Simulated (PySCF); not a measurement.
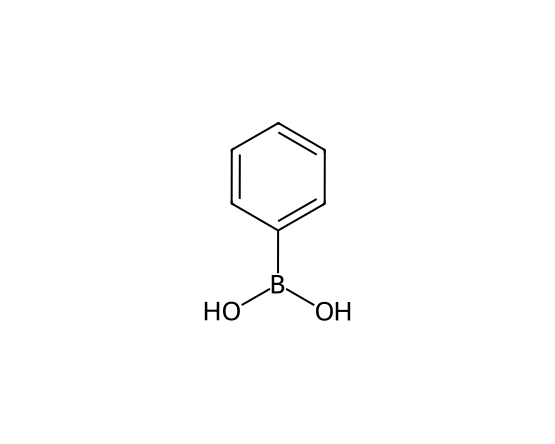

The drawing above gives the connectivity. Computed geometry: PBE0-D3(BJ)/def2-SVP optimisation. No frequency run is at hand to confirm it as a minimum.

What does the molecule look like in three dimensions?

It has 16 atoms: 6 carbon, 7 hydrogen, 1 boron and 2 oxygen (C₆H₇BO₂). Its SMILES string is `OB(O)c1ccccc1`. Independent rings (smallest set): 1 of 6 members, 1 of them aromatic. Coordination: 2 O bent; 1 B trigonal planar; 6 C trigonal planar.

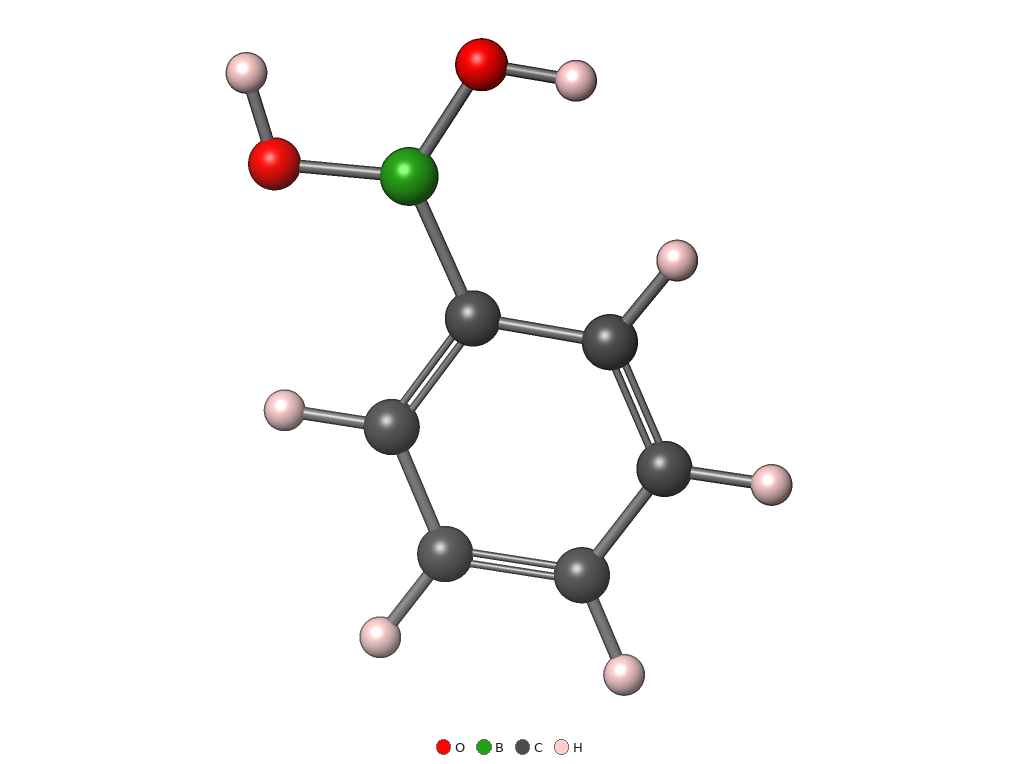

Timing: the PBE0-D3(BJ)/def2-SVP geometry optimisation behind this (16 atoms in its input) took 54 s on one thread (processor not recorded).
